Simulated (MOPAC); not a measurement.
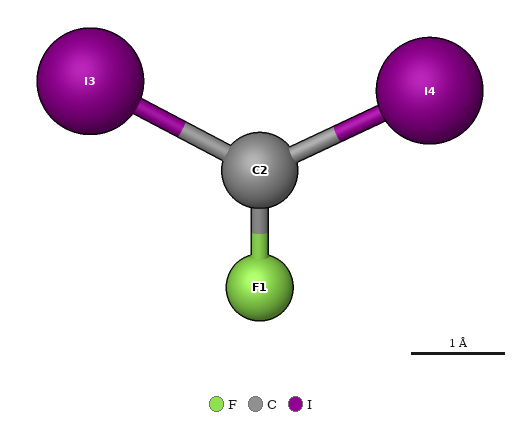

Fig. 1: The input geometry (ball-and-stick view, seen at a tilt; atoms are numbered from 1 in the order of the input). Bond lengths as drawn: C–F 1.33 Å and C–I 2.07 Å.

## Geometry relaxation of CFI₂ (charge −2)

- system: CFI₂, charge −2, multiplicity 2
- method: MNDOD, unrestricted (MOPAC 23.2.5)

The run did not end well. The geometry comes from this level: GFN2-xTB.

The program's output
```
MOPAC v23.2.5
MNDOD CALCULATION RESULTS

 *  MNDOD      - The MNDOD Hamiltonian to be used
 *  UHF        - UNRESTRICTED HARTREE-FOCK CALCULATION
 *
 *
 *
 *                 CHARGE ON SYSTEM = -2
 *
 *
 *
 *  THREADS=1  - MULTI-THREADING NOT USED
 *  CYCLES=    - DO A MAXIMUM OF 30 STEPS
 *  GNORM      - EXIT WHEN GRADIENT NORM DROPS BELOW 0.100
 *  ITRY=      - DO A MAXIMUM OF    58 ITERATIONS FOR SCF
 *  AUX        - OUTPUT AUXILIARY INFORMATION
CHARGE=-2 ITRY=58 UHF CYCLES=30 GNORM=0.1 MNDOD AUX(PRECISION=6) THREADS=1
 MNDOD optimise

  ATOM    CHEMICAL      BOND LENGTH      BOND ANGLE     TWIST ANGLE
 NUMBER    SYMBOL       (ANGSTROMS)      (DEGREES)       (DEGREES)
   (I)                     NA:I           NB:NA:I       NC:NB:NA:I       NA    NB    NC
     1       F          0.00000000       0.0000000       0.0000000        0     0     0
     2       C          1.33419400  *    0.0000000       0.0000000        1     0     0
     3       I          2.06564600  *  117.2953200  *    0.0000000        2     1     0
     4       I          2.06557300  *  117.4365100  * -177.5288400  *     2     1     3

          CARTESIAN COORDINATES

    NO.       ATOM           X           Y           Z

     1         F          0.0000      0.0000      0.0000
     2         C          1.3342      0.0000      0.0000
     3         I          2.2815      1.8356      0.0000
     4         I          2.2859     -1.8315     -0.0790

           Empirical Formula: C F I2  =     4 atoms

      MOLECULAR POINT GROUP   :   C2v

          UHF CALCULATION, NO. OF ALPHA ELECTRONS =   14
                           NO. OF BETA  ELECTRONS =   13

          Geometry optimization using EF

          DIAGONAL MATRIX USED AS START HESSIAN
```

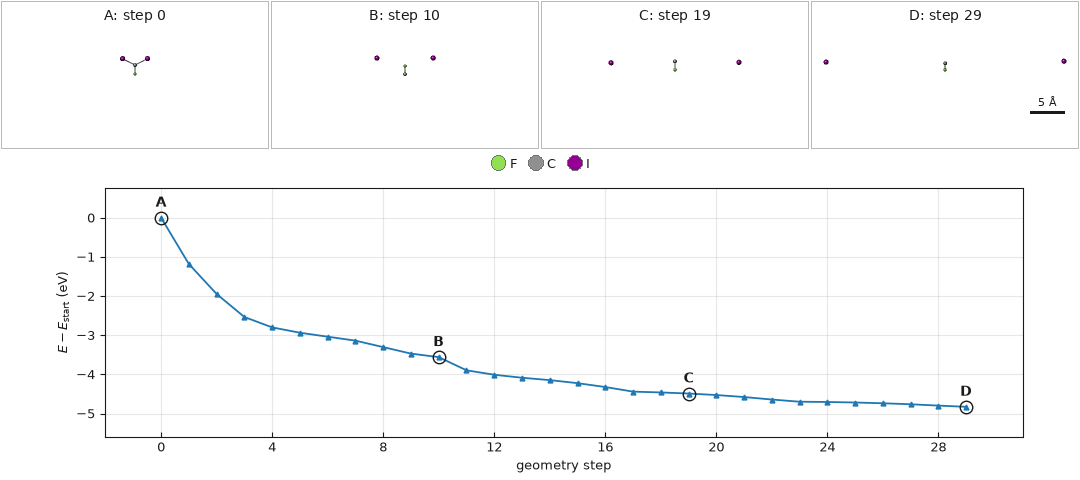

Fig. 2: Frames of the relaxation (ball-and-stick view, seen on its broad side) above the curves, on which the letters mark them (steps are counted from 0).

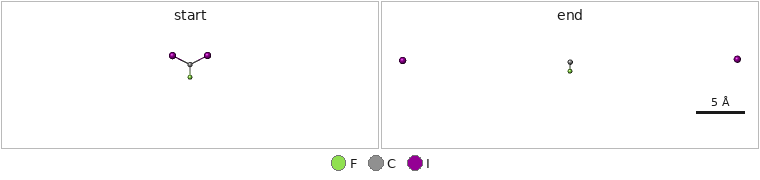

Fig. 3: Before (left) and after (right) the relaxation, at one scale (ball-and-stick view, seen on its broad side). The relaxation stopped without meeting its thresholds, so the last structure isn't shown to be converged. The largest moves after the best rigid fit, 15.68 Å, are those of I3 and I4. Largest moves by element: I 15.68 Å, F 0.65 Å, C 0.58 Å. Among the contacts that change: C2–I4 2.066 → 17.523 Å, C2–I3 2.066 → 17.513 Å, F1–C2 1.334 → 1.263 Å. Bonds break: C2–I3 (2.07 → 17.51 Å), C2–I4 (2.07 → 17.52 Å). After 29 geometry steps the energy has fallen by 4.829 eV. (Atoms are counted from 1 in the order of the input.)

```
 CYCLE:     1 TIME:   0.012 TIME LEFT:  2.00D  GRAD.:   182.827 HEAT:  68.96011
 CYCLE:     2 TIME:   0.004 TIME LEFT:  2.00D  GRAD.:   113.444 HEAT:  41.68819
 CYCLE:     3 TIME:   0.004 TIME LEFT:  2.00D  GRAD.:    68.703 HEAT:  24.04153
 CYCLE:     4 TIME:   0.000 TIME LEFT:  2.00D  GRAD.:    33.992 HEAT:  10.49712
 CYCLE:     5 TIME:   0.004 TIME LEFT:  2.00D  GRAD.:    21.955 HEAT:  4.378931
 CYCLE:     6 TIME:   0.004 TIME LEFT:  2.00D  GRAD.:    15.536 HEAT:  1.241303
 CYCLE:     7 TIME:   0.000 TIME LEFT:  2.00D  GRAD.:    15.189 HEAT: -1.098989
 CYCLE:     8 TIME:   0.004 TIME LEFT:  2.00D  GRAD.:    15.527 HEAT: -3.421179
 CYCLE:     9 TIME:   0.004 TIME LEFT:  2.00D  GRAD.:    17.636 HEAT: -7.229868
 CYCLE:    10 TIME:   0.000 TIME LEFT:  2.00D  GRAD.:    24.582 HEAT: -11.05123
 CYCLE:    11 TIME:   0.004 TIME LEFT:  2.00D  GRAD.:    26.784 HEAT: -13.13796
 CYCLE:    12 TIME:   0.000 TIME LEFT:  2.00D  GRAD.:    26.175 HEAT: -20.88550
 CYCLE:    13 TIME:   0.004 TIME LEFT:  2.00D  GRAD.:     6.457 HEAT: -23.51610
 CYCLE:    14 TIME:   0.004 TIME LEFT:  2.00D  GRAD.:     3.263 HEAT: -25.27437
 CYCLE:    15 TIME:   0.000 TIME LEFT:  2.00D  GRAD.:     3.065 HEAT: -26.66557
 CYCLE:    16 TIME:   0.004 TIME LEFT:  2.00D  GRAD.:     2.412 HEAT: -28.46685
 CYCLE:    17 TIME:   0.000 TIME LEFT:  2.00D  GRAD.:     2.054 HEAT: -30.74208
 CYCLE:    18 TIME:   0.004 TIME LEFT:  2.00D  GRAD.:     1.840 HEAT: -33.44673
 CYCLE:    19 TIME:   0.004 TIME LEFT:  2.00D  GRAD.:     1.375 HEAT: -33.93059
 CYCLE:    20 TIME:   0.000 TIME LEFT:  2.00D  GRAD.:     1.275 HEAT: -34.57415
 CYCLE:    21 TIME:   0.004 TIME LEFT:  2.00D  GRAD.:     1.141 HEAT: -35.45919
 CYCLE:    22 TIME:   0.004 TIME LEFT:  2.00D  GRAD.:     0.979 HEAT: -36.63137
 CYCLE:    23 TIME:   0.000 TIME LEFT:  2.00D  GRAD.:     0.809 HEAT: -38.10859
 CYCLE:    24 TIME:   0.004 TIME LEFT:  2.00D  GRAD.:     0.764 HEAT: -39.39240
 CYCLE:    25 TIME:   0.000 TIME LEFT:  2.00D  GRAD.:     0.639 HEAT: -39.55293
 CYCLE:    26 TIME:   0.004 TIME LEFT:  2.00D  GRAD.:     0.611 HEAT: -39.86187
 CYCLE:    27 TIME:   0.004 TIME LEFT:  2.00D  GRAD.:     0.572 HEAT: -40.29732
 CYCLE:    28 TIME:   0.000 TIME LEFT:  2.00D  GRAD.:     0.523 HEAT: -40.89443
 CYCLE:    29 TIME:   0.004 TIME LEFT:  2.00D  GRAD.:     0.467 HEAT: -41.68301
 CYCLE:    30 TIME:   0.000 TIME LEFT:  2.00D  GRAD.:     0.460 HEAT: -42.40481

          EXCESS NUMBER OF OPTIMIZATION CYCLES

          CURRENT VALUE OF GRADIENT NORM =    0.406417

          CURRENT VALUE OF GEOMETRY

 CHARGE=-2 ITRY=58 UHF CYCLES=30 GNORM=0.1 MNDOD AUX(PRECISION=6) THREADS=1
 MNDOD optimise

  F     0.00000000 +0    0.0000000 +0    0.0000000 +0     0     0     0
  C     1.26319997 +1    0.0000000 +0    0.0000000 +0     1     0     0
  I    17.68953667 +1   89.5311214 +1    0.0000000 +0     2     1     0
  I    17.70022533 +1   88.8912412 +1 -175.8966115 +1     2     1     3

 *                                                                            *
 *     Error and normal termination messages reported in this calculation     *
 *                                                                            *
 * EXCESS NUMBER OF OPTIMIZATION CYCLES                                       *
 * JOB ENDED NORMALLY                                                         *
 *                                                                            *

 TOTAL JOB TIME:             0.09 SECONDS

 == MOPAC DONE ==
```

Trajectory as extended XYZ (Å, eV, eV/Å), 30 frames, from step=0 to step=29
```
4
Properties=species:S:1:pos:R:3 step=0 energy=2.99039
F     0.0000    0.0000    0.0000
C     1.3342    0.0000    0.0000
I     2.2815    1.8356    0.0000
I     2.2859   -1.8315   -0.0790
4
Properties=species:S:1:pos:R:3 step=1 energy=1.80777
F     0.0000    0.0000    0.0000
C     1.3400    0.0000    0.0000
I     2.2717    1.9856    0.0000
I     2.2757   -1.9786   -0.1424
4
Properties=species:S:1:pos:R:3 step=2 energy=1.04254
F     0.0000    0.0000    0.0000
C     1.3139    0.0000    0.0000
I     2.1925    2.1512    0.0000
I     2.1958   -2.1427   -0.1762
4
Properties=species:S:1:pos:R:3 step=3 energy=0.45520
F     0.0000    0.0000    0.0000
C     1.3133    0.0000    0.0000
I     2.0481    2.3919    0.0000
I     2.0502   -2.3838   -0.1899
4
Properties=species:S:1:pos:R:3 step=4 energy=0.18989
F     0.0000    0.0000    0.0000
C     1.2864    0.0000    0.0000
I     1.8345    2.6096    0.0000
I     1.8351   -2.6037   -0.1770
4
Properties=species:S:1:pos:R:3 step=5 energy=0.05383
F     0.0000    0.0000    0.0000
C     1.2924    0.0000    0.0000
I     1.6208    2.8137    0.0000
I     1.6197   -2.8104   -0.1442
4
Properties=species:S:1:pos:R:3 step=6 energy=-0.04766
F     0.0000    0.0000    0.0000
C     1.2694    0.0000    0.0000
I     1.3050    3.0432    0.0000
I     1.3016   -3.0423   -0.0873
4
Properties=species:S:1:pos:R:3 step=7 energy=-0.14836
F     0.0000    0.0000    0.0000
C     1.2622    0.0000    0.0000
I     0.9228    3.2835    0.0000
I     0.9165   -3.2833   -0.0078
4
Properties=species:S:1:pos:R:3 step=8 energy=-0.31352
F     0.0000    0.0000    0.0000
C     1.2550    0.0000    0.0000
I     0.1565    3.6319    0.0000
I     0.1448   -3.6258    0.1544
4
Properties=species:S:1:pos:R:3 step=9 energy=-0.47923
F     0.0000    0.0000    0.0000
C     1.2594    0.0000    0.0000
I    -0.9839    3.9667    0.0000
I    -1.0036   -3.9369    0.3957
4
Properties=species:S:1:pos:R:3 step=10 energy=-0.56972
F     0.0000    0.0000    0.0000
C     1.2627    0.0000    0.0000
I    -1.1447    4.1558    0.0000
I    -1.1666   -4.1196    0.4539
4
Properties=species:S:1:pos:R:3 step=11 energy=-0.90568
F     0.0000    0.0000    0.0000
C     1.2726    0.0000    0.0000
I    -0.1099    5.0798    0.0000
I    -0.1336   -5.0566    0.4326
4
Properties=species:S:1:pos:R:3 step=12 energy=-1.01975
F     0.0000    0.0000    0.0000
C     1.2597    0.0000    0.0000
I     0.3686    5.5302    0.0000
I     0.3433   -5.5119    0.4240
4
Properties=species:S:1:pos:R:3 step=13 energy=-1.09600
F     0.0000    0.0000    0.0000
C     1.2626    0.0000    0.0000
I     0.8252    5.9281    0.0000
I     0.7985   -5.9141    0.4126
4
Properties=species:S:1:pos:R:3 step=14 energy=-1.15633
F     0.0000    0.0000    0.0000
C     1.2628    0.0000    0.0000
I     1.0364    6.2916    0.0000
I     1.0072   -6.2784    0.4305
4
Properties=species:S:1:pos:R:3 step=15 energy=-1.23444
F     0.0000    0.0000    0.0000
C     1.2633    0.0000    0.0000
I     1.1731    6.8247    0.0000
I     1.1391   -6.8109    0.4711
4
Properties=species:S:1:pos:R:3 step=16 energy=-1.33310
F     0.0000    0.0000    0.0000
C     1.2631    0.0000    0.0000
I     1.1631    7.6198    0.0000
I     1.1202   -7.6037    0.5390
4
Properties=species:S:1:pos:R:3 step=17 energy=-1.45039
F     0.0000    0.0000    0.0000
C     1.2639    0.0000    0.0000
I     1.0539    8.8108    0.0000
I     0.9961   -8.7932    0.6006
4
Properties=species:S:1:pos:R:3 step=18 energy=-1.47137
F     0.0000    0.0000    0.0000
C     1.2634    0.0000    0.0000
I     1.0497    9.0606    0.0000
I     0.9886   -9.0441    0.5945
4
Properties=species:S:1:pos:R:3 step=19 energy=-1.49928
F     0.0000    0.0000    0.0000
C     1.2634    0.0000    0.0000
I     1.0685    9.4145    0.0000
I     1.0030   -9.4008    0.5663
4
Properties=species:S:1:pos:R:3 step=20 energy=-1.53766
F     0.0000    0.0000    0.0000
C     1.2633    0.0000    0.0000
I     1.1018    9.9453    0.0000
I     1.0295   -9.9367    0.4984
4
Properties=species:S:1:pos:R:3 step=21 energy=-1.58849
F     0.0000    0.0000    0.0000
C     1.2633    0.0000    0.0000
I     1.1385   10.7410    0.0000
I     1.0556  -10.7396    0.3587
4
Properties=species:S:1:pos:R:3 step=22 energy=-1.65254
F     0.0000    0.0000    0.0000
C     1.2632    0.0000    0.0000
I     1.1464   11.9339    0.0000
I     1.0463  -11.9388    0.0908
4
Properties=species:S:1:pos:R:3 step=23 energy=-1.70822
F     0.0000    0.0000    0.0000
C     1.2634    0.0000    0.0000
I     1.1030   13.1985    0.0000
I     0.9831  -13.2017   -0.2493
4
Properties=species:S:1:pos:R:3 step=24 energy=-1.71518
F     0.0000    0.0000    0.0000
C     1.2632    0.0000    0.0000
I     1.0958   13.3751    0.0000
I     0.9730  -13.3774   -0.2963
4
Properties=species:S:1:pos:R:3 step=25 energy=-1.72857
F     0.0000    0.0000    0.0000
C     1.2632    0.0000    0.0000
I     1.0930   13.7285    0.0000
I     0.9645  -13.7288   -0.3884
4
Properties=species:S:1:pos:R:3 step=26 energy=-1.74746
F     0.0000    0.0000    0.0000
C     1.2632    0.0000    0.0000
I     1.0932   14.2587    0.0000
I     0.9561  -14.2551   -0.5226
4
Properties=species:S:1:pos:R:3 step=27 energy=-1.77335
F     0.0000    0.0000    0.0000
C     1.2632    0.0000    0.0000
I     1.1003   15.0540    0.0000
I     0.9500  -15.0434   -0.7178
4
Properties=species:S:1:pos:R:3 step=28 energy=-1.80755
F     0.0000    0.0000    0.0000
C     1.2632    0.0000    0.0000
I     1.1130   16.2470    0.0000
I     0.9418  -16.2235   -0.9981
4
Properties=species:S:1:pos:R:3 step=29 energy=-1.83885
F     0.0000    0.0000    0.0000
C     1.2633    0.0000    0.0000
I     1.1220   17.5123    0.0000
I     0.9276  -17.4757   -1.2478
```

This output came from the following input.

Input file (input.mop)
```
CHARGE=-2 ITRY=58 UHF CYCLES=30 GNORM=0.1 MNDOD AUX(PRECISION=6) THREADS=1
MNDOD optimise

F     0.000000  0    0.000000  0    0.000000  0   0   0   0
C     1.334194  1    0.000000  0    0.000000  0   1   0   0
I     2.065646  1  117.295320  1    0.000000  0   2   1   0
I     2.065573  1  117.436510  1 -177.528840  1   2   1   3
```

Command:
```bash
mopac input.mop
```

What the run reported

```csv
quantity,value
outcome,not converged
basis functions,26
hardware,"1 thread of Intel Xeon (Granite Rapids), 96 GiB of memory available, shared host"
peak memory,0.12 GiB
```

Some settings of this run were drawn to be unusual or wrong. The run did not converge. Its last values are not results. Notes on the run: EXCESS NUMBER OF OPTIMIZATION CYCLES.
